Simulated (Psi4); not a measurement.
**CsI (SMILES [I][Cs]) at CCSD/def2-TZVP (core potential)**

What is the vertical ionisation energy of CsI at CCSD/def2-TZVP (core potential)? 

Program for the calculation: Psi4 1.11.

2 further runs of the same task are left out: 2 set aside as unsound or not needed.

## 1. The structure to begin with

CsI has 2 atoms, charge 0, and is taken as a singlet. As SMILES, `[I][Cs]`. Geometry: the measured bond length.

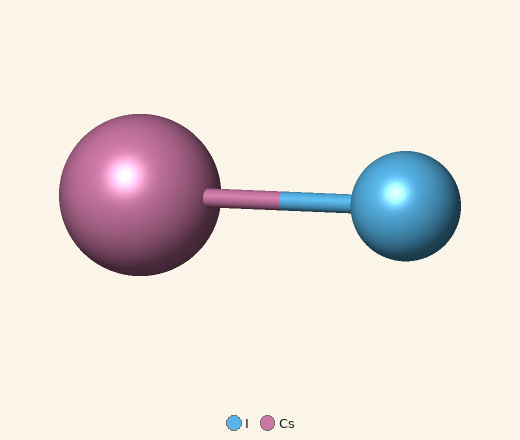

Viewed from a chosen angle; iodine blue, caesium pink.

## 2. A single-point energy at CCSD/def2-TZVP (core potential)

The input, csi.xyz:

```xyz
2
CsI
I      0.000000     0.000000     0.000000
Cs     0.000000     0.000000     3.315192
```

The input, run_ase.py:

```python
import numpy as np
from ase.calculators.psi4 import Psi4
from ase.io import read

mol = read('csi.xyz')
calc = Psi4(atoms=mol, method='ccsd', basis='def2-TZVP', memory='1600MB', num_threads=1, charge=0, multiplicity=1, label='calc', reference='rhf')
calc.psi4.set_options({'puream': True, 'e_convergence': 1e-09, 'd_convergence': 1e-08, 'scf_type': 'pk', 'num_frozen_docc': 4})
mol.calc = calc

print(f'energy: {mol.get_potential_energy():.6f} eV')
```

Command:

```sh
$ python run_ase.py
```

calc.dat:

```text
[...]
    !!!  WARNING: ECP capability is in beta. Please check occupations closely.  !!!
[...]
  Running in c1 symmetry.
[...]
  Nuclear repulsion =   35.914925108636240
[...]
  Multiplicity = 1
[...]
  Nalpha       = 17
  Nbeta        = 17
[...]
    Number of basis functions: 79
[...]
   @RHF iter   1:  -316.43769110100635   -3.42051e+00   8.06436e-03 DIIS/ADIIS
[...]
   @RHF iter  11:  -316.61401257828476   -1.19371e-12   8.35192e-10 DIIS
[...]
    Orbital Energies [Eh]
    ---------------------
    Doubly Occupied:
       1A     -7.617676     2A     -5.466014     3A     -5.465833
       4A     -5.465833     5A     -2.160174     6A     -2.159943
       7A     -2.159943     8A     -2.159732     9A     -2.159732
      10A     -1.321495    11A     -0.775130    12A     -0.687757
      13A     -0.687757    14A     -0.676674    15A     -0.287984
      16A     -0.281245    17A     -0.281245
[...]
  @RHF Final Energy:  -316.61401257828476
   => Energetics <=
    Nuclear Repulsion Energy =             35.9149251086362398
    One-Electron Energy =                -625.4295447081392467
    Two-Electron Energy =                 272.9006070212182635
    Total Energy =                       -316.6140125782847576
[...]
 Multipole Moments:
 ------------------------------------------------------------------------------------
     Multipole            Electronic (a.u.)      Nuclear  (a.u.)        Total (a.u.)
 ------------------------------------------------------------------------------------
 L = 1.  Multiply by 2.5417464519 to convert [e a0] to [Debye]
 Dipole X            :          0.0000000            0.0000000            0.0000000
 Dipole Y            :          0.0000000            0.0000000            0.0000000
 Dipole Z            :         57.4076117          -52.5783704            4.8292413
 Magnitude           :                                                    4.8292413
[...]
      * MP2 total energy                      = -317.215793979793261
[...]
      * CCSD total energy                     = -317.192989143259638
```

The script printed:

```text
Memory set to   1.490 GiB by Python driver.
  Threads set to 1 by Python driver.

  Memory set to   1.490 GiB by Python driver.
  Threads set to 1 by Python driver.
energy: -8631.260872 eV
```

Run time: 27 s. Hardware: 1 thread of AMD EPYC 7R43 (Zen 3), shared host; peak memory 0.43 GiB.

## 3. The doublet cation, same level

csi.xyz is that of step 2.

The input, run_ase.py:

```python
import numpy as np
from ase.calculators.psi4 import Psi4
from ase.io import read

mol = read('csi.xyz')
calc = Psi4(atoms=mol, method='ccsd', basis='def2-TZVP', memory='1600MB', num_threads=1, charge=1, multiplicity=2, label='csi', reference='uhf')
calc.psi4.set_options({'puream': True, 'e_convergence': 1e-09, 'd_convergence': 1e-08, 'scf_type': 'pk', 'num_frozen_docc': 4, 'maxiter': 200})
mol.calc = calc

print(f'energy: {mol.get_potential_energy():.6f} eV')
```

Command:

```sh
$ python run_ase.py
```

csi.dat:

```text
[...]
    !!!  WARNING: ECP capability is in beta. Please check occupations closely.  !!!
[...]
  Running in c1 symmetry.
[...]
  Nuclear repulsion =   35.914925108636240
[...]
  Multiplicity = 2
[...]
  Nalpha       = 17
  Nbeta        = 16
[...]
    Number of basis functions: 79
[...]
   @UHF iter   1:  -316.30213785247628   -3.28495e+00   5.93193e-03 ADIIS/DIIS
[...]
   @UHF iter  11:  -316.37452555639368   -4.54747e-12   5.29419e-09 DIIS
[...]
   @S^2 Observed:                7.597385164E-01
[...]
    Orbital Energies [Eh]
    ---------------------
    Alpha Occupied:
       1A     -7.917585     2A     -5.780060     3A     -5.758135
       4A     -5.757769     5A     -2.470500     6A     -2.464743
       7A     -2.464285     8A     -2.446929     9A     -2.446817
      10A     -1.479134    11A     -1.083783    12A     -0.845830
      13A     -0.843068    14A     -0.842083    15A     -0.613743
      16A     -0.556825    17A     -0.553936
    Alpha Virtual:
      18A     -0.114370    19A     -0.078145    20A     -0.076213
      21A     -0.074612    22A     -0.060456    23A     -0.060318
      24A     -0.053129    25A     -0.049119    26A     -0.045089
[...]
  @UHF Final Energy:  -316.37452555639368
   => Energetics <=
    Nuclear Repulsion Energy =             35.9149251086362398
    One-Electron Energy =                -616.7277845412017996
    Two-Electron Energy =                 264.4383338761718960
    Total Energy =                       -316.3745255563936780
  UHF NO Occupations:
  HONO-2 :   15  A 1.9994689
  HONO-1 :   16  A 1.9962376
[...]
 Multipole Moments:
 ------------------------------------------------------------------------------------
     Multipole            Electronic (a.u.)      Nuclear  (a.u.)        Total (a.u.)
 ------------------------------------------------------------------------------------
 L = 1.  Multiply by 2.5417464519 to convert [e a0] to [Debye]
 Dipole X            :          0.0000000            0.0000000            0.0000000
 Dipole Y            :          0.0000013            0.0000000            0.0000013
 Dipole Z            :         54.9379174          -52.5783704            2.3595469
 Magnitude           :                                                    2.3595469
[...]
      * MP2 total energy                      = -316.941132010612591
[...]
      * CCSD total energy                     = -316.924904842228671
```

On the terminal:

```text
Memory set to   1.490 GiB by Python driver.
  Threads set to 1 by Python driver.

  Memory set to   1.490 GiB by Python driver.
  Threads set to 1 by Python driver.
energy: -8623.965926 eV
```

Wall time 64 s (1 thread of AMD EPYC 7R43 (Zen 3), shared host); peak memory 0.49 GiB.

## 4. Results

Level: CCSD/def2-TZVP (core potential), 4 core orbitals frozen.

```
                                                                  quantity          value
                                                 singlet CsI: total energy  -317.19299 Eh
                          singlet CsI: HOMO energy (Hartree–Fock orbitals)       -7.65 eV
                          singlet CsI: LUMO energy (Hartree–Fock orbitals)       -0.29 eV
                        singlet CsI: HOMO–LUMO gap (Hartree–Fock orbitals)        7.37 eV
                  singlet CsI: correlation energy (4 core orbitals frozen)     -579.0 mEh
                                                singlet CsI: T1 diagnostic          0.006
                                              doublet cation: total energy  -316.92490 Eh
doublet cation: HOMO energy (Hartree–Fock orbitals) (highest over α and β)      -14.59 eV
 doublet cation: LUMO energy (Hartree–Fock orbitals) (lowest over α and β)       -5.58 eV
               doublet cation: correlation energy (4 core orbitals frozen)     -550.4 mEh
                         doublet cation: ⟨S²⟩ of the reference determinant          0.760
                                             doublet cation: T1 diagnostic          0.009
                        vertical ionisation energy (to the doublet cation)       7.295 eV
```

**Reading.** Removing an electron at fixed nuclei costs 7.29 eV (168 kcal/mol).
